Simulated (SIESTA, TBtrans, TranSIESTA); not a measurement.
# Transport through 2 layers of 1T-ZrSe2 between Ca(111) leads, the lead typed as fcc, part 3 of 5

Aim: how much does the transmission of 2 layers of 1T-ZrSe2 between Ca(111) leads, the lead typed as fcc hang on the level of theory, and what does each level cost? The current runs along the third cell vector; the first and last atoms are layers of the leads.

SIESTA 5.4.2, TranSIESTA 5.4.2 and TBtrans 5.4.2; PBE, numerical atomic orbitals (DZP), PseudoDojo norm-conserving files converted to PSML; other levels are named step by step (the session's first sound run).

So far. Step 2 (Bulk run of the lead): SIESTA lists orbital radii in bohr. The longest on the lead's atoms, 8.41 bohr, is 4.45 Å, so two such orbitals overlap up to 8.90 Å; the nearest atoms of layers two apart are 12.95 Å apart. The projectors of the pseudopotentials let the Hamiltonian reach a little farther than the overlap. Step 3 (The junction at zero bias, case PBE, DZP): The open region is not held to a fixed charge; it ends 0.0035 electron under neutrality, which is small.

## (4) T(E) at 0 V, case PBE, DZP

This step: PBE, numerical atomic orbitals (DZP), PseudoDojo norm-conserving files converted to PSML; open system by non-equilibrium Green functions (TBtrans 5.4.2).

T(E) comes from the Green function of the saved Hamiltonian with both leads attached, energy by energy.

TBT.fdf reads:

```
TS.Voltage 0 eV
%block TBT.k
  14 0 0 0.0
  0 14 0 0.0
  0 0 1 0.0
%endblock TBT.k
%block TBT.Contour.line
  from -1.02 eV to 1.02 eV
  delta 0.04 eV
  method mid-rule
%endblock TBT.Contour.line
TBT.T.Bulk true
TBT.DOS.Gf true
TBT.T.Eig 0
TBT.Elecs.Eta 0.0001 eV
%include DEV.fdf
```

Command:

```
$ OMP_NUM_THREADS=1 mpirun -n 4 tbtrans TBT.fdf > dzp.tbt0.out
```

The program printed:

```text
[set-up: chosen lines alone; mixer, timer, moment and ruler lines and repeats of a warning are left out throughout]
                           *  WELCOME TO TBtrans  *
reinit: Reading from file TBT.fdf
reinit: System Label: DEV
tbt: Number of transport k-points = 100
tbt: Electronic temperature (reference)             =  300.0000 K
tbt: No applied bias
tbt:           >> Electrodes <<
tbt: >> Left
tbt:   Chemical shift                               =    0.000000 eV
tbt:   Electronic temperature                       =  300.000000 K
tbt:   Electrode self-energy imaginary Eta          =  0.1000E-03 eV
tbt: >> Right
tbt:   Chemical shift                               =    0.000000 eV
tbt:   Electronic temperature                       =  300.000000 K
tbt:   Electrode self-energy imaginary Eta          =  0.1000E-03 eV
ts:              >> TBtrans contour <<
 Left principal cell is perfect!
 Right principal cell is perfect!
Region (12): [A]-device
  [ 4 -- 15 ]
  [ 1 -- 3 ]
  [ 4 -- 5 ]
  [ 16 -- 18 ]
  [ 14 -- 15 ]
Region (5): [TRI] device region
tbt: [memory] sum of electrode and sparse: 2.394 MB
tbt: Estimated file size of DEV.TBT.nc: 4.307 MB
[...]
Currents (ensure entire Fermi function window):
Left -> Right, V [V] / I [A]:  0.00000     V /  0.00000     A
Left -> Right, V [V] / P [W]:  0.00000     V /  0.00000     W
```

Elapsed: 15 s, on 4 MPI ranks of Intel Xeon at 2.70GHz, shared host; peak memory 0.18 GiB.

This step gave:

```
transmission at the Fermi level : 0.1783
open channels of the lead       : 1.198
conductance                     : 0.1501 G₀
conductance per area            : 8.81e13 S/m²
```

One spin. Transmission against energy, zero at the Fermi level:

```
energy (eV)  transmission
     -1.000       0.00671
     -0.800       0.00512
     -0.600        0.0234
     -0.400         0.100
     -0.200         0.139
      0.000         0.178
      0.120         0.214
      0.200         0.107
      0.240         0.153
      0.400         0.146
      0.480         0.199
      0.600        0.0719
      0.800         0.117
      0.920         0.251
      1.000         0.200
```

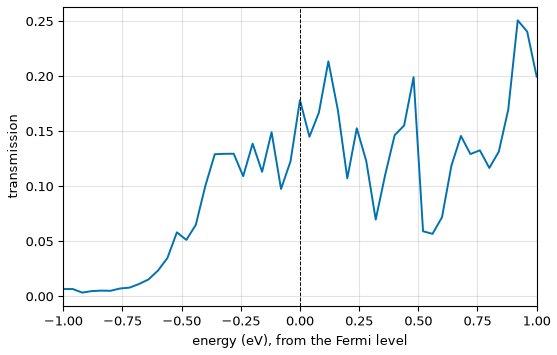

Transmission against energy.

At the mean Fermi level; k in fractions of b1, b2. Transmission by k, the first 40 of 100 rows:

```
      k1         k2    weight         t
 -0.4286   2.29e-17    0.0102   6.94e-5
 -0.3571   9.60e-18    0.0102   7.93e-4
 -0.2857   1.05e-17    0.0102   3.33e-9
 -0.2143   1.15e-17    0.0102    0.7314
 -0.1429   5.26e-18    0.0102  0.009358
-0.07143   2.63e-18    0.0102   0.05077
       0          0  0.005102   0.07214
     0.5  -1.49e-17  0.005102   1.22e-5
 -0.4286    0.07143    0.0102  0.004104
 -0.3571    0.07143    0.0102   0.00804
 -0.2857    0.07143    0.0102    0.9838
 -0.2143    0.07143    0.0102  0.002593
 -0.1429    0.07143    0.0102  0.003681
-0.07143    0.07143    0.0102   0.01992
       0    0.07143    0.0102   0.05077
 0.07143    0.07143    0.0102   0.05077
  0.1429    0.07143    0.0102   0.01992
  0.2143    0.07143    0.0102   0.00368
  0.2857    0.07143    0.0102  0.002565
  0.3571    0.07143    0.0102    0.9838
  0.4286    0.07143    0.0102  0.008037
     0.5    0.07143    0.0102  0.004103
 -0.4286     0.1429    0.0102    0.9928
 -0.3571     0.1429    0.0102    0.9609
 -0.2857     0.1429    0.0102   0.02672
 -0.2143     0.1429    0.0102   1.81e-4
 -0.1429     0.1429    0.0102  0.004792
-0.07143     0.1429    0.0102  0.003681
       0     0.1429    0.0102   0.00936
 0.07143     0.1429    0.0102   0.01992
  0.1429     0.1429    0.0102  0.009355
  0.2143     0.1429    0.0102  0.003681
  0.2857     0.1429    0.0102  0.004792
  0.3571     0.1429    0.0102   1.81e-4
  0.4286     0.1429    0.0102    0.0267
     0.5     0.1429    0.0102    0.9609
 -0.4286     0.2143    0.0102  0.009677
 -0.3571     0.2143    0.0102  0.009678
 -0.2857     0.2143    0.0102   7.27e-4
 -0.2143     0.2143    0.0102   1.60e-4
```

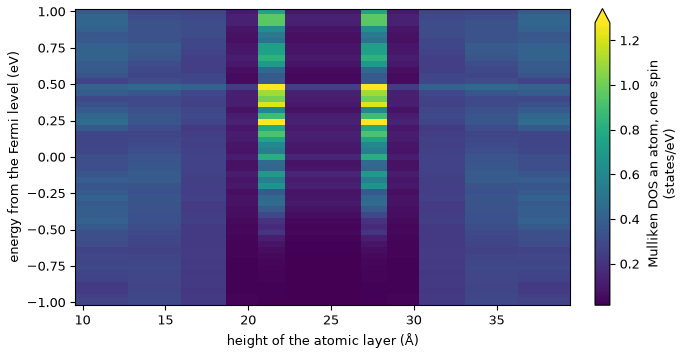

Mulliken DOS an atom, one spin over height of the atomic layer and energy from the Fermi level.

One spin. The open channels of the lead by energy, zero at the Fermi level:

```
energy (eV)  open channels of the lead
     -1.000                      0.994
     -0.880                       1.01
     -0.760                       1.08
     -0.640                       1.08
     -0.520                       1.08
     -0.400                       1.11
     -0.280                       1.11
     -0.160                       1.17
     -0.040                       1.20
      0.000                       1.20
      0.040                       1.26
      0.160                       1.12
      0.280                       1.12
      0.400                       1.03
      0.520                      0.984
      0.640                       1.17
      0.760                       1.32
      0.880                       1.35
      1.000                       1.29
```

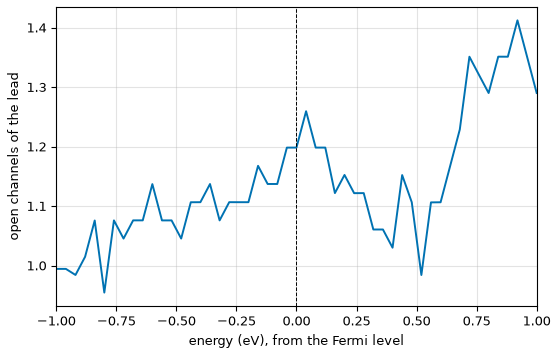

Open channels of the lead against energy.

One spin; device region. Density of states, device against energy, zero at the Fermi level; read off at these points:

```
energy (eV)  density of states, device (states/eV)
     -1.000                                   1.70
     -0.880                                   1.56
     -0.760                                   1.77
     -0.640                                   1.73
     -0.520                                   2.25
     -0.400                                   2.69
     -0.280                                   3.21
     -0.160                                   3.53
     -0.040                                   3.04
      0.000                                   4.00
      0.040                                   3.14
      0.160                                   3.91
      0.240                                   5.26
      0.280                                   4.36
      0.360                                   4.64
      0.400                                   4.20
      0.480                                   7.02
      0.520                                   2.65
      0.640                                   3.59
      0.680                                   4.08
      0.760                                   3.89
      0.880                                   3.72
      0.920                                   4.55
      1.000                                   3.77
```

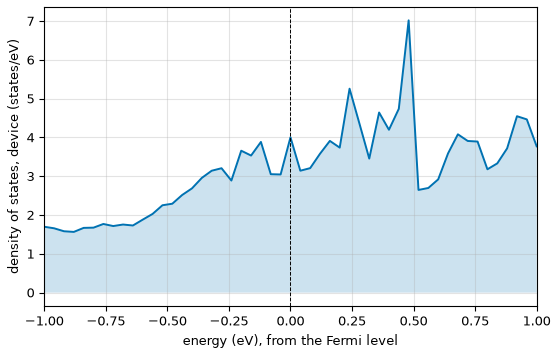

Density of states, device against energy.

The conductance is 0.150 G0. That is a thermal mean; T at the Fermi level itself gives 0.178 G0, and T(E) is not smooth near it. By hand: With G0 = 2e²/h = 77.48 µS, G = 0.150 × 77.48 µS = 11.6 µS, a resistance of 86.0 kΩ a cell. Per area that is a resistance of 0.0113 Ω µm², or 9.93 fΩ m² once the contact resistance of the lead's 1.206 channels (thermal mean) is taken off.

## (5) Self-consistent junction, 0 V

This step: PBE, numerical atomic orbitals (SZ), PseudoDojo norm-conserving files converted to PSML; open system by non-equilibrium Green functions (TranSIESTA 5.4.2).

Changed here: basis SZ. A smaller basis is cheaper as a rule and a larger one more complete; the conductance shows what that is worth. The electrode was run again at this level first.

DEV.fdf reads:

```
SystemLabel DEV
NumberOfAtoms 18
NumberOfSpecies 3
%block ChemicalSpeciesLabel
  1 20 Ca
  2 34 Se
  3 40 Zr
%endblock ChemicalSpeciesLabel
LatticeConstant 1.0 Ang
%block LatticeVectors
  3.903229 0.000000 0.000000
  1.951615 3.380296 0.000000
  0.000000 0.000000 49.016708
%endblock LatticeVectors
AtomicCoordinatesFormat Ang
%block AtomicCoordinatesAndAtomicSpecies
  0.000000 0.000000 1.593487 1
  1.951615 1.126765 4.780460 1
  3.903229 2.253531 7.967434 1
  0.000000 0.000000 11.154407 1
  1.951615 1.126765 14.341381 1
  3.903229 2.253531 17.528354 1
  0.000000 0.000000 19.828354 2
  1.951615 1.126765 21.418354 3
  3.903229 2.253531 23.008354 2
  0.000000 0.000000 26.008354 2
  1.951615 1.126765 27.598354 3
  3.903229 2.253531 29.188354 2
  0.000000 0.000000 31.488354 1
  1.951615 1.126765 34.675328 1
  3.903229 2.253531 37.862301 1
  0.000000 0.000000 41.049275 1
  1.951615 1.126765 44.236248 1
  3.903229 2.253531 47.423222 1
%endblock AtomicCoordinatesAndAtomicSpecies
XC.Functional GGA
XC.Authors PBE
PAO.BasisSize SZ
PAO.EnergyShift 0.01 Ry
PAO.SplitNorm 0.15
Mesh.Cutoff 300 Ry
ElectronicTemperature 300 K
Spin non-polarized
MaxSCFIterations 200
SCF.MustConverge true
SCF.DM.Tolerance 0.002
SCF.H.Tolerance 0.03 eV
TS.SCF.DM.Tolerance 0.0001
TS.SCF.H.Tolerance 2.205e-04 Ry
SCF.Mixer.Method Pulay
SCF.Mixer.Weight 0.05
SCF.Mixer.History 10
WriteMullikenPop 1
%block kgrid.MonkhorstPack
  8 0 0 0.0
  0 8 0 0.0
  0 0 2 0.0
%endblock kgrid.MonkhorstPack
%block TS.Elecs
  Left
  Right
%endblock TS.Elecs
%block TS.Elec.Left
  HS ELEC.TSHS
  DM-init bulk
  chemical-potential Left
  semi-inf-direction -A3
  electrode-position 1
  bulk true
  Eta 0.0001 eV
  Out-of-core true
  tbt.Out-of-core false
%endblock TS.Elec.Left
%block TS.Elec.Right
  HS ELEC.TSHS
  DM-init bulk
  chemical-potential Right
  semi-inf-direction +A3
  electrode-position end -1
  bulk true
  Eta 0.0001 eV
  Out-of-core true
  tbt.Out-of-core false
%endblock TS.Elec.Right
%block TS.ChemPots
  Left
  Right
%endblock TS.ChemPots
%block TS.ChemPot.Left
  mu V/2
  contour.eq
    begin
      C-Left
      T-Left
    end
%endblock TS.ChemPot.Left
%block TS.Contour.C-Left
  part circle
  from -70.0 eV + V/2 to -10 kT + V/2
  points 40
  method g-legendre
%endblock TS.Contour.C-Left
%block TS.Contour.T-Left
  part tail
  from prev to inf
  points 10
  method g-fermi
%endblock TS.Contour.T-Left
%block TS.ChemPot.Right
  mu -V/2
  contour.eq
    begin
      C-Right
      T-Right
    end
%endblock TS.ChemPot.Right
%block TS.Contour.C-Right
  part circle
  from -70.0 eV - V/2 to -10 kT - V/2
  points 40
  method g-legendre
%endblock TS.Contour.C-Right
%block TS.Contour.T-Right
  part tail
  from prev to inf
  points 10
  method g-fermi
%endblock TS.Contour.T-Right
TS.Elecs.Neglect.Principal true
TS.Contours.Eq.Pole 2.5 eV
%block TS.Contours.nEq
  neq
%endblock TS.Contours.nEq
%block TS.Contour.nEq.neq
  part line
  from -|V|/2 - 5 kT to |V|/2 + 5 kT
  delta 0.02 eV
  method mid-rule
%endblock TS.Contour.nEq.neq
Diag.ParallelOverK true
SaveElectrostaticPotential true
DM.UseSaveDM true
SolutionMethod transiesta
TS.Voltage 0 eV
TS.SCF.dQ.Converge false
TS.Contours.nEq.Eta 0.005 eV
```

Command:

```
$ OMP_NUM_THREADS=1 mpirun -n 4 siesta DEV.fdf > sz.scf0.out
```

The program printed:

```text
[...]
initatomlists: Number of atoms, orbitals, and projectors:     18   116   324
siesta: k-grid: Number of k-points = 77
ts: Voltage                                         =    0.0000 Volts
Attempting to read DM, EDM from TSDE file... Failed...
Attempting to read DM from file... Failed...
InitMesh: MESH = 36 x 36 x 512 = 663552
[...]
iscf     Eharris(eV)        E_KS(eV)     FreeEng(eV)     dDmax    Ef(eV) dHmax(eV)
[...]
ts-scf:   15   -31314.811826   -31314.814098   -31314.814098  0.000948  2.388402  0.019085
ts-q:   148.505    30.534    -0.515    30.534    -0.515  0.886E-02
ts-scf:   16   -31314.811577   -31314.813547   -31314.813547  0.000914  2.388402  0.023627
ts-q:   148.504    30.534    -0.515    30.534    -0.515  0.845E-02
ts-scf:   17   -31314.814860   -31314.813836   -31314.813836  0.000547  2.388402  0.001886
ts-q:   148.504    30.534    -0.515    30.534    -0.515  0.849E-02
ts-scf:   18   -31314.813689   -31314.813804   -31314.813804  0.000067  2.388402  0.001322
[...]
SCF Convergence by DM+H criterion
max |DM_out - DM_in|         :     0.0000668735
max |H_out - H_in|      (eV) :     0.0013217833
     Q(TS) - Q(dev)          :     0.0084932190
SCF cycle converged after 18 iterations
Total charge                  [Q]  :    208.00849
Excess charge                [dQ]  :  8.49322E-03
siesta:         Total =  -28540.590819
siesta:         Fermi =       2.388402
Job completed
```

It took 68 s on 4 MPI ranks; peak memory 0.83 GiB.

The run finished with changed settings (basis = "SZ"); it serves as a test.

At this level the lead has no channel at the Fermi level, though it is a metal at the first level: this basis is too small to describe it, and what T shows is the broadening's floor.

Side by side:

```
                            quantity  this run  sound run  difference
                            orbitals       116        218        -102
excess charge of the open region (e)   0.00849   -0.00347      0.0120
```

## (6) T(E) at 0 V

This step: PBE, numerical atomic orbitals (SZ), PseudoDojo norm-conserving files converted to PSML; open system by non-equilibrium Green functions (TBtrans 5.4.2).

TBT.fdf is that of step 4.

Command:

```
$ OMP_NUM_THREADS=1 mpirun -n 4 tbtrans TBT.fdf > sz.tbt0.out
```

The program printed:

```text
[set-up: chosen lines alone; mixer, timer, moment and ruler lines and repeats of a warning are left out throughout]
                           *  WELCOME TO TBtrans  *
reinit: Reading from file TBT.fdf
reinit: System Label: DEV
tbt: Number of transport k-points = 100
tbt: Electronic temperature (reference)             =  300.0000 K
tbt: No applied bias
tbt:           >> Electrodes <<
tbt: >> Left
tbt:   Chemical shift                               =    0.000000 eV
tbt:   Electronic temperature                       =  300.000000 K
tbt:   Electrode self-energy imaginary Eta          =  0.1000E-03 eV
tbt: >> Right
tbt:   Chemical shift                               =    0.000000 eV
tbt:   Electronic temperature                       =  300.000000 K
tbt:   Electrode self-energy imaginary Eta          =  0.1000E-03 eV
ts:              >> TBtrans contour <<
 Left principal cell is perfect!
 Right principal cell is perfect!
Region (12): [A]-device
  [ 4 -- 15 ]
  [ 1 -- 3 ]
  [ 4 -- 5 ]
  [ 16 -- 18 ]
  [ 14 -- 15 ]
Region (5): [TRI] device region
tbt: [memory] sum of electrode and sparse: 395.000 kB
tbt: Estimated file size of DEV.TBT.nc: 2.322 MB
[...]
Currents (ensure entire Fermi function window):
Left -> Right, V [V] / I [A]:  0.00000     V /  0.00000     A
Left -> Right, V [V] / P [W]:  0.00000     V /  0.00000     W
```

Elapsed: 3.3 s, on 4 MPI ranks; peak memory 0.17 GiB.

The run finished with changed settings (basis = "SZ"); it serves as a test.

At this level the lead has no channel at the Fermi level, though it is a metal at the first level: this basis is too small to describe it, and what T shows is the broadening's floor.

## (7) Self-consistent junction, 0 V, case basis TZP

This step: PBE, numerical atomic orbitals (TZP), PseudoDojo norm-conserving files converted to PSML; open system by non-equilibrium Green functions (TranSIESTA 5.4.2).

Changed here: basis TZP. A smaller basis is cheaper as a rule and a larger one more complete; the conductance shows what that is worth. The electrode was run again at this level first.

Changes to DEV.fdf since step 5:

```diff
@@ -37,3 +37,3 @@
 XC.Authors PBE
-PAO.BasisSize SZ
+PAO.BasisSize TZP
 PAO.EnergyShift 0.01 Ry
```

Command:

```
$ OMP_NUM_THREADS=1 mpirun -n 4 siesta DEV.fdf > tzp.scf0.out
```

The program printed:

```text
[...]
initatomlists: Number of atoms, orbitals, and projectors:     18   258   324
siesta: k-grid: Number of k-points = 77
ts: Voltage                                         =    0.0000 Volts
Attempting to read DM, EDM from TSDE file... Failed...
Attempting to read DM from file... Failed...
InitMesh: MESH = 36 x 36 x 512 = 663552
[...]
iscf     Eharris(eV)        E_KS(eV)     FreeEng(eV)     dDmax    Ef(eV) dHmax(eV)
[...]
ts-scf:   14   -31236.551504   -31236.552829   -31236.552829  0.000183 -3.512460  0.005536
[...]
ts-scf:   16   -31236.544720   -31236.548920   -31236.548920  0.000180 -3.512460  0.002979
ts-q:   147.763    29.736     0.249    29.736     0.249 -0.233E-02
ts-scf:   17   -31236.546408   -31236.547662   -31236.547662  0.000057 -3.512460  0.000498
[...]
SCF Convergence by DM+H criterion
max |DM_out - DM_in|         :     0.0000571174
max |H_out - H_in|      (eV) :     0.0004982125
     Q(TS) - Q(dev)          :    -0.0023339924
SCF cycle converged after 17 iterations
Total charge                  [Q]  :    207.99767
Excess charge                [dQ]  : -2.33399E-03
siesta:         Total =  -28578.513988
siesta:         Fermi =      -3.512460
Job completed
```

Run time: 2.3 min. Hardware: 4 MPI ranks; peak memory 1.1 GiB.

The open region is not held to a fixed charge; it ends 0.0023 electron under neutrality, which is small. The largest force on an atom between the electrode layers and over 3 Å from them is 1.1 eV/Å, so this geometry lies well off its minimum at this level.

## (8) Transmission at zero bias, case basis TZP

This step: PBE, numerical atomic orbitals (TZP), PseudoDojo norm-conserving files converted to PSML; open system by non-equilibrium Green functions (TBtrans 5.4.2).

TBT.fdf is that of step 6.

Command:

```
$ OMP_NUM_THREADS=1 mpirun -n 4 tbtrans TBT.fdf > tzp.tbt0.out
```

The program printed:

```text
[set-up: chosen lines alone; mixer, timer, moment and ruler lines and repeats of a warning are left out throughout]
                           *  WELCOME TO TBtrans  *
reinit: Reading from file TBT.fdf
reinit: System Label: DEV
tbt: Number of transport k-points = 100
tbt: Electronic temperature (reference)             =  300.0000 K
tbt: No applied bias
tbt:           >> Electrodes <<
tbt: >> Left
tbt:   Chemical shift                               =    0.000000 eV
tbt:   Electronic temperature                       =  300.000000 K
[...]
tbt:   Electronic temperature                       =  300.000000 K
tbt:   Electrode self-energy imaginary Eta          =  0.1000E-03 eV
ts:              >> TBtrans contour <<
 Left principal cell is perfect!
 Right principal cell is perfect!
Region (12): [A]-device
  [ 4 -- 15 ]
  [ 1 -- 3 ]
  [ 4 -- 5 ]
  [ 16 -- 18 ]
  [ 14 -- 15 ]
Region (5): [TRI] device region
tbt: [memory] sum of electrode and sparse: 3.354 MB
tbt: Estimated file size of DEV.TBT.nc: 5.085 MB
[...]
Currents (ensure entire Fermi function window):
Left -> Right, V [V] / I [A]:  0.00000     V /  0.00000     A
Left -> Right, V [V] / P [W]:  0.00000     V /  0.00000     W
```

Elapsed: 22 s, on 4 MPI ranks; peak memory 0.19 GiB.

One spin. Transmission against energy, zero at the Fermi level:

```
energy (eV)  transmission
     -1.000       0.00713
     -0.800       0.00565
     -0.600        0.0233
     -0.400        0.0998
     -0.200         0.135
     -0.120         0.157
      0.000         0.177
      0.120         0.218
      0.200         0.107
      0.400         0.153
      0.480         0.197
      0.600        0.0663
      0.800         0.115
      0.960         0.249
      1.000         0.208
```

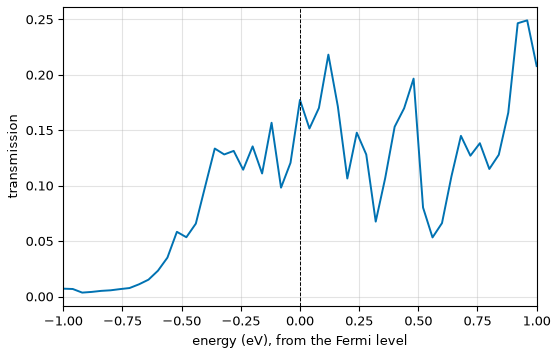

Transmission against energy.

The conductance is 0.151 G0, 0.83 % over that of the case PBE, DZP. That is a thermal mean; T at the Fermi level itself gives 0.177 G0, and T(E) is not smooth near it. Per area that is a resistance of 0.0113 Ω µm², or 9.84 fΩ m² once the contact resistance of the lead's 1.207 channels (thermal mean) is taken off.

[end of part 3 of 5]

[Logs are printed without paths, hosts, clocks, repeated set-up lines and the standing remarks that a program may print on its own settings, such as how far it seeks lower states.]

[Hosts, paths, dates, database ids (printed as entryN), source tags and the programs' standing remarks are cut or masked in the printed files.]

[The hand estimate by Mott's formula is printed only where it lies within 25 % of the full integral.]
